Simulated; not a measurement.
# CH6BClFN: the cost of one run

All numbers below are computed with an electronic-structure code (RHF/def2-SVP).

## Step 1: Starting point

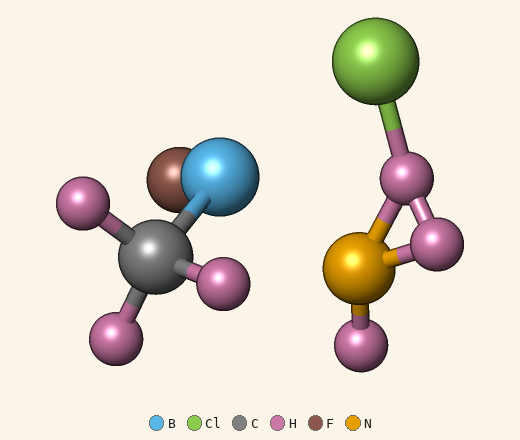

Start, viewed from a chosen angle; boron blue, chlorine green, carbon grey, hydrogen pink, fluorine brown, nitrogen amber.

Structure file:

```xyz
11

B     0.0000    0.0000    0.0000
Cl    0.0000    0.0000    2.2100
C     1.3856    0.0000   -0.8000
H     1.7152   -1.0462   -0.9702
H     1.2491    0.5080   -1.7774
H     2.1552    0.5381   -0.2082
F    -1.1431    0.0000   -0.6600
N     0.0829    1.7537    0.5833
H     0.4765    1.9752    1.5423
H    -0.2631    2.5370   -0.0414
H     0.0597    1.2619    1.6502
```

## Step 2: Pulling towards end A

Springs on the bonds that form and break draw the guess towards this end; the thresholds are loose.

File input.yaml:

```yaml
crystal:
  periodic: [false, false, false]
  atoms:
    - { symbol: B, position_ang: [0.0, 0.0, 0.0] }
    - { symbol: Cl, position_ang: [0.0, 0.0, 2.21] }
    - { symbol: C, position_ang: [1.3856, 0.0, -0.8] }
    - { symbol: H, position_ang: [1.7152, -1.0462, -0.9702] }
    - { symbol: H, position_ang: [1.2491, 0.508, -1.7774] }
    - { symbol: H, position_ang: [2.1552, 0.5381, -0.2082] }
    - { symbol: F, position_ang: [-1.1431, 0.0, -0.66] }
    - { symbol: "N", position_ang: [0.0829, 1.7537, 0.5833] }
    - { symbol: H, position_ang: [0.4765, 1.9752, 1.5423] }
    - { symbol: H, position_ang: [-0.2631, 2.537, -0.0414] }
    - { symbol: H, position_ang: [0.0597, 1.2619, 1.6502] }
basis:
  gaussian: { orbitals: def2-SVP }
hamiltonian:
  xc: hf
relax:
  f_tol: 0.15
  max_steps: 25
  restrain:
    - { distance: [0, 7], at: 2.75, k: 30.0 }
    - { distance: [10, 1], at: 2.57, k: 30.0 }
    - { distance: [0, 1], at: 1.86, k: 30.0 }
    - { distance: [10, 7], at: 1.06, k: 30.0 }
```

Run with:

```bash
dft run input.yaml --threads 2 --pin off --max-ram 3072MiB --backend cpu --events-out ev --progress --plain --runs-dir out
```

What time and memory should one allow on 2 threads of AMD EPYC 9R45 (Zen 5), shared host?

About 10 s, with a peak of 0.22 GiB.
